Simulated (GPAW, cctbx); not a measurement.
## How far are the atoms of Al3GaN4 from free atoms?

Question: by how much does bonding change the structure factors of Al3GaN4?

The cell is our own: ordered zincblende alloy in the eight-atom cube, 3 of 4 Ga sites given to Al. All numbers below are calculated.

**1. Find the equilibrium geometry**

The density hangs on the geometry, so cell and atoms are relaxed first, with the symmetry held. The cutoff is set higher than for the density because stress converges slowly with plane waves.

Settings: GPAW 26.7.0, PBE, 900 eV, 5×5×5 k-points, Fermi–Dirac width 0.02 eV, BFGS to 0.02 eV/Å.

```text
cell
1.0
     4.437500000    0.000000000    0.000000000
     0.000000000    4.437500000    0.000000000
     0.000000000    0.000000000    4.437500000
Al N Ga
3 4 1
Direct
0.000000000 0.000000000 0.500000000
0.000000000 0.500000000 0.000000000
0.500000000 0.000000000 0.000000000
0.250000000 0.250000000 0.750000000
0.250000000 0.750000000 0.250000000
0.750000000 0.250000000 0.250000000
0.750000000 0.750000000 0.750000000
0.500000000 0.500000000 0.500000000
```

```console
$ OMP_NUM_THREADS=1 mpirun -n 4 gpaw python run.py > gpaw.log
```

```text
BFGS:    0      -56.421140        1.639285
BFGS:    1      -56.544400        0.942487
BFGS:    2      -56.612285        0.138825
BFGS:    3      -56.613948        0.123404
BFGS:    4      -56.615223        0.102113
BFGS:    5      -56.617525        0.090782
BFGS:    6      -56.618828        0.064996
BFGS:    7      -56.619294        0.015522
cell  4.4592 4.4592 4.4592  90.00 90.00 90.00
volume 88.668 A^3, largest force 0.009 eV/A, largest stress 0.06 GPa
```

After 7 steps the volume has changed by +1.5 % and the energy by -0.198 eV; the largest stress left is 0.06 GPa. It took 47 s on 4 cores of Arm Neoverse V2 (shared host), peak memory 0.95 GiB.

Relaxed structure: P-43m (no. 215), a = 4.4592 Å, b = 4.4592 Å, c = 4.4592 Å, α = 90.00°, β = 90.00°, γ = 90.00°.

```csv
atom,mult.,x,y,z
Ga1,1,1/2,1/2,1/2
Al1,3,0,0,1/2
N1,4,0.2424,0.2424,0.7576
```

**2. The all-electron density**

X-rays see the whole electron density, so the PAW density is rebuilt with its core regions. Subtracting spherical free atoms from the same code cancels the cores and leaves the deformation density Δρ, the part due to bonding.

Settings: PBE, 600 eV, 5×5×5 k-points, Fermi–Dirac width 0.02 eV; primitive cell of 8 atoms.

```console
$ OMP_NUM_THREADS=1 mpirun -n 4 gpaw python run.py > gpaw.log
```

```text
|iter:   1|       0s |  -63.605027 | -0.21 |       |
|iter:   2|       1s |  -61.557904 | -1.61 | -0.56 |
|iter:   3|       1s |  -55.874200 | -0.28 | -0.61 |
...
|iter:   7|       3s |  -55.926510c| -6.01 | -3.05 |
|iter:   8|       4s |  -55.926511c| -7.40c| -3.91 |
|iter:   9|       4s |  -55.926511c| -7.63c| -4.61c|
```

```text
grid (54, 54, 54)  electrons 98.000  moved by bonding 2.530 e
deformation density beyond 0.5 A of the nuclei: max 0.288, min -0.111 e/A^3
atom        x       y       z   Voronoi charge  moment
Ga1    0.5000  0.5000  0.5000      0.485       0.00
Al2    0.0000  0.0000  0.5000      0.435       0.00
Al3    0.0000  0.5000  0.0000      0.435       0.00
Al4    0.5000  0.0000  0.0000      0.435       0.00
N 5    0.2424  0.2424  0.7576     -0.447       0.00
N 6    0.2424  0.7576  0.2424     -0.447       0.00
N 7    0.7576  0.2424  0.2424     -0.447       0.00
N 8    0.7576  0.7576  0.7576     -0.447       0.00
mean inner potential of superposed free atoms 18.331 V
total magnetic moment 0.000 muB
```

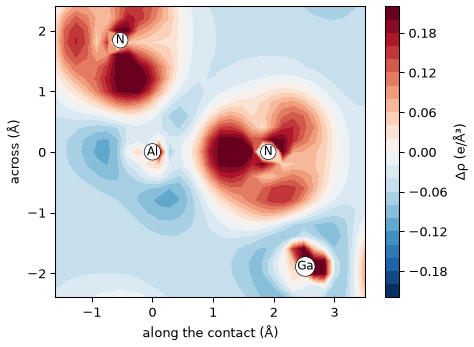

Deformation density in a plane through the shortest contact of the Al atom at the origin; red gains electrons, blue loses them.

N gains most (-0.45 e) and Ga loses most (+0.48 e); N is the most electronegative element, but the order of the others doesn't follow electronegativity. Such charges fall far short of formal ones, since overlapping free atoms already put density on their neighbours. Along the shortest contact from the Al atom at the map's origin, Al–N at 1.91 Å, Δρ is +0.17 e/Å³ at the midpoint and highest, +0.29, 1.37 Å from Al (points within 0.5 Å of a nucleus left out): the build-up leans to one atom, as in a polar bond or on the flank of an anion. At the midpoints of other shortest contacts it is +0.09 (Ga–N, 1.99 Å), -0.05 (N–N, 3.06 Å), +0.02 (Ga–Al, 3.15 Å) and +0.04 (Al–Al, 3.15 Å) e/Å³. Point values carry grid noise of about 0.01 e/Å³. The run needed 9 iterations, 9 s.

**3. From the density to structure factors**

The Fourier components of Δρ, added to those of the free atoms, give the static X-ray structure factors; the Mott–Bethe relation turns them into the Fourier components V of the potential that fast electrons feel.

```text
static structure factors of the conventional cell: F in electrons, V (Mott-Bethe) in volts
   h  k  l      d  |F| table  |F| free   |F| DFT   change   |V| free  |V| DFT  change %
   0  1  0  4.4592    16.149    16.144    15.992   -0.152     0.527    0.683     29.7
   0  1  1  3.1531    16.606    16.602    16.543   -0.059     0.752    0.782      4.1
   1  1  1  2.5745    56.043    56.026    56.611    0.585     6.693    6.430     -3.9
   0  2  0  2.2296    33.820    33.804    32.704   -1.100     2.139    2.422     13.2
   0  2  1  1.9942    15.439    15.357    15.442    0.084     0.818    0.801     -2.1
   1  2  1  1.8205    14.217    14.127    14.155    0.028     0.702    0.692     -1.4
   0  2  2  1.5766    56.028    55.870    55.995    0.125     5.380    5.364     -0.3
   1  2  2  1.4864    12.278    12.200    12.195   -0.005     0.511    0.512      0.2
   0  3  0  1.4864    14.469    14.392    14.472    0.080     0.871    0.862     -1.0
   0  3  1  1.4101    12.357    12.288    12.378    0.090     0.567    0.558     -1.6
   1  3  1  1.3445    41.641    41.497    41.421   -0.076     3.225    3.238      0.4
   2  2  2  1.2873    29.564    29.392    29.763    0.371     1.113    1.082     -2.7
   0  3  2  1.2368    10.061    10.012    10.017    0.005     0.315    0.315     -0.1
   1  3  2  1.1918    11.216    11.179    11.197    0.018     0.534    0.533     -0.2
```

The largest X-ray change is -1.10 e on 020, 3.3 % of |F|. For electrons V goes as (Z − F)/g², so a change of F counts against Z − F, which is small at low angle and wherever the atoms' terms cancel: |V| of 010 moves by +29.7 % (0.53 to 0.68 V) against -0.9 % in |F|. The last three rows still change by up to 0.37 e, so the effect has not died out in this range. The tabulated Hartree–Fock atoms differ from the free DFT atoms by up to 0.17 e, so the choice of reference atom matters too.

**4. Answer**

Bonding moves 2.53 e in the primitive cell of Al3GaN4 and changes the structure factors of the conventional cell in the table above by at most 1.10 e (020, 3.3 %). The shortest bond, Al–N, has Δρ = +0.17 e/Å³ at its midpoint, on a slope that rises towards one atom. Limits: static density, frozen cores, no spin–orbit coupling.

[Outputs are excerpts: Python notices, other lines and further rows are left out; steps that failed or that the build refused (PBEsol, TPSS) are not shown.]

[Logs are printed without paths, hosts, clocks, repeated set-up lines and the standing remarks that a program may print on its own settings, such as how far it seeks lower states.]
